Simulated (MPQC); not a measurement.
**C2HF (fluoroacetylene) at 6 levels**

We compute a comparison of 6 runs (HF/STO-3G, HF/3-21G, HF/def2-SVP, HF/6-311+G**, B3LYP/6-31G*, MP2/3-21G) of C2HF (fluoroacetylene). 

The calculation is run with MPQC 2.3.1.

**1. The system as given**

The species is C2HF (4 atoms), meant as a singlet with charge 0. SMILES: `C#CF`. Geometry: relaxed at GFN2-xTB.

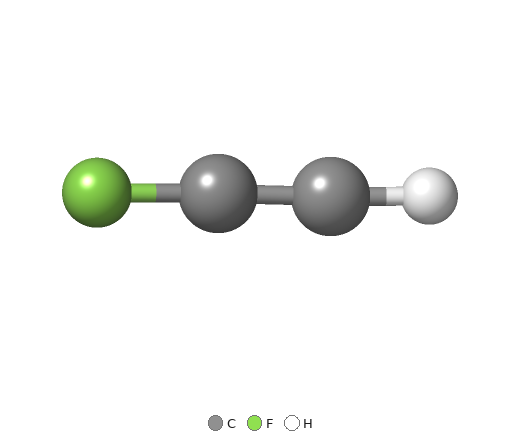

Viewed from a chosen angle; carbon grey, fluorine green, hydrogen white.

**2. Energy and gradient at HF/STO-3G (run 1)**

File run.in:

```
molecule<Molecule>: (
  symmetry = c1
  unit = angstrom
  { atoms geometry } = {
    C  [ -0.371340 0.450560 -0.298270 ]
    C  [ 0.301510 -0.370980 0.244360 ]
    F  [ 1.014170 -1.273690 0.813840 ]
    H  [ -0.944340 1.194110 -0.759930 ]
  }
)
basis<GaussianBasisSet>: (
  name = "STO-3G"
  molecule = $:molecule
  basisdir = "."
  puream = yes
)
mpqc: (
  checkpoint = no
  savestate = no
  restart = no
  do_energy = yes
  do_gradient = yes
  optimize = no
  mole<CLHF>: (
    molecule = $:molecule
    basis = $:basis
    total_charge = 0
    memory = 1000000000
    print_evals = yes
    print_npa = yes
    maxiter = 120
    value_accuracy = 1e-08
    guess_wavefunction<CLHF>: (
      molecule = $:molecule
      total_charge = 0
      memory = 1000000000
      value_accuracy = 1e-3
      basis<GaussianBasisSet>: (
        name = "STO-3G"
        molecule = $:molecule
      )
    )
  )
)
```

The basis set STO-3G is read from a file made from the Basis Set Exchange's data (not shown).

Run with:

```sh
$ mpqc run.in > run.out
```

What it wrote:

```text
MPQC: Massively Parallel Quantum Chemistry
[...]
      CLSCF::init: total charge = 0
[...]
      nbasis = 16
[...]
      iter     1 energy = -172.8859457496 delta = 4.83061e-01
[...]
  LUMO is    12   A =   0.401960
  total scf energy = -173.3036615676
[...]
Value of the MolecularEnergy: -173.3036615676
  Gradient of the MolecularEnergy:
      1   -0.0510212937
      2    0.0599657551
      3   -0.0412141028
      4    0.0671640004
      5   -0.0809749364
      6    0.0543272721
      7   -0.0259974284
      8    0.0324215234
      9   -0.0209773146
     10    0.0098547217
     11   -0.0114123422
     12    0.0078641453
[...]
      symmetry = c1
[...]
```

Wall time 0.14 s (1 thread of Arm Neoverse V2, shared host).

**3. Energy and gradient at HF/3-21G (run 2)**

File job.in:

```
% emacs should use -*- KeyVal -*- mode
molecule<Molecule>: (
  symmetry = c1
  unit = angstrom
  { atoms geometry } = {
    C  [ -0.371340 0.450560 -0.298270 ]
    C  [ 0.301510 -0.370980 0.244360 ]
    F  [ 1.014170 -1.273690 0.813840 ]
    H  [ -0.944340 1.194110 -0.759930 ]
  }
)
basis<GaussianBasisSet>: (
  name = "3-21G"
  molecule = $:molecule
  basisdir = "."
  puream = yes
)
mpqc: (
  checkpoint = no
  savestate = no
  restart = no
  do_energy = yes
  do_gradient = yes
  optimize = no
  mole<CLHF>: (
    molecule = $:molecule
    basis = $:basis
    total_charge = 0
    memory = 1000000000
    print_evals = yes
    print_npa = yes
    maxiter = 120
    value_accuracy = 1e-08
    guess_wavefunction<CLHF>: (
      molecule = $:molecule
      total_charge = 0
      memory = 1000000000
      value_accuracy = 1e-3
      basis<GaussianBasisSet>: (
        name = "STO-3G"
        molecule = $:molecule
      )
    )
  )
)
```

The basis set 3-21G is read from a file made from the Basis Set Exchange's data (not shown).

Run with:

```sh
$ mpqc -o job.out job.in
```

What it wrote:

```text
MPQC: Massively Parallel Quantum Chemistry
[...]
      CLSCF::init: total charge = 0
[...]
      nbasis = 16
[...]
      iter     1 energy = -172.8859457496 delta = 4.83061e-01
[...]
  LUMO is    12   A =   0.239029
  total scf energy = -174.6921243128
[...]
Value of the MolecularEnergy: -174.6921243128
  Gradient of the MolecularEnergy:
      1   -0.0230631176
      2    0.0244903165
      3   -0.0187628413
      4    0.0311936928
      5   -0.0352985843
      6    0.0255294585
      7   -0.0098974117
      8    0.0115885380
      9   -0.0081443660
     10    0.0017668365
     11   -0.0007802702
     12    0.0013777488
[...]
      symmetry = c1
[...]
```

Wall time 0.22 s (1 thread of Arm Neoverse V2, shared host).

Runs 3 to 5 aren't shown in full; the table further down has their settings and results.

**4. Energy and gradient at MP2/3-21G (run 6)**

File mol.in:

```
% emacs should use -*- KeyVal -*- mode
molecule<Molecule>: (
    symmetry = c1
    unit = bohr
    { atoms geometry } = {
        C  [ -0.70173090     0.85143500    -0.56364861 ]
        C  [ 0.56977132    -0.70105060     0.46177348 ]
        F  [ 1.91650354    -2.40692527     1.53793471 ]
        H  [ -1.78454397     2.25654086    -1.43605957 ]
    }
)
basis<GaussianBasisSet>: (
    name = "3-21G"
    molecule = $:molecule
    basisdir = "."
    puream = yes
)
mpqc: (
    checkpoint = no
    savestate = no
    restart = no
    do_energy = yes
    do_gradient = yes
    optimize = no
    mole<MBPT2>: (
        molecule = $:molecule
        basis = $:basis
        memory = 1000000000
        method = mp
        nfzc = 3
        reference<CLHF>: (
            molecule = $:molecule
            basis = $:basis
            total_charge = 0
            memory = 1000000000
            print_evals = yes
            maxiter = 120
            value_accuracy = 1e-08
            guess_wavefunction<CLHF>: (
                molecule = $:molecule
                total_charge = 0
                memory = 1000000000
                value_accuracy = 1e-3
                basis<GaussianBasisSet>: (
                    name = "STO-2G"
                    molecule = $:molecule
                )
            )
        )
    )
)
```

The basis set 3-21G is read from a file made from the Basis Set Exchange's data (not shown).

Run with:

```sh
$ mpqc mol.in > mol.out
```

What it wrote:

```text
MPQC: Massively Parallel Quantum Chemistry
[...]
      CLSCF::init: total charge = 0
[...]
      nbasis = 16
[...]
      iter     1 energy = -167.7029095679 delta = 4.83241e-01
[...]
  LUMO is    12   A =   0.239029
  total scf energy = -174.6921243102
[...]
  MP2 correlation energy [au]:         -0.299817892931
  MP2 energy [au]:                   -174.991942203138
[...]
Value of the MolecularEnergy: -174.9919422031
  Gradient of the MolecularEnergy:
      1    0.0165114213
      2   -0.0219492867
      3    0.0132127088
      4    0.0008621130
      5   -0.0000144382
      6    0.0008666687
      7   -0.0242418425
      8    0.0300190446
      9   -0.0195624383
     10    0.0068683082
     11   -0.0080553197
     12    0.0054830608
[...]
        symmetry = c1
[...]
```

Run time: 0.54 s. Hardware: 1 thread of Arm Neoverse V2, shared host.

**5. Overview of the runs**

```tsv
run	level	starting guess	integration grid	energy (Eh)	HOMO energy (eV)	LUMO energy (eV)	HOMO–LUMO gap (eV)	wall time
1	HF/STO-3G	STO-3G	–	-173.303662	-9.09	10.94	20.03	0.14 s
2	HF/3-21G	STO-3G	–	-174.692124	-11.41	6.50	17.92	0.22 s
3	HF/def2-SVP	STO-3G	–	-175.506823	-11.48	5.61	17.10	0.96 s
4	HF/6-311+G**	STO-3G	–	-175.695345	-11.50	1.76	13.26	9 s
5	B3LYP/6-31G* (spherical functions)	huckel STO-3G	xfine	-176.533509	-7.65	2.00	9.66	8.4 s
6	MP2/3-21G	STO-2G	–	-174.991942	-11.41	6.50	17.92	0.54 s
```

**6. Outcome**

| quantity | value |
| --- | --- |
| run 6: total energy | -174.99194 Eh |
| run 6: HOMO energy (Hartree–Fock orbitals) | -11.41 eV |
| run 6: LUMO energy (Hartree–Fock orbitals) | 6.50 eV |
| run 6: HOMO–LUMO gap (Hartree–Fock orbitals) | 17.92 eV |
| run 6: correlation energy (3 core orbitals frozen) | -299.8 mEh |
| run 6: largest force on an atom | 2.225 eV/Å |

What this shows: Over runs 1, 2, 3, 4, 5 the HOMO–LUMO gap runs from 9.66 eV (B3LYP/6-31G*) to 20.03 eV (HF/STO-3G). The two ends differ in method and basis. In run 1 the basis is minimal, so the values are rough. All runs together took 19 s, the longest 9 s.
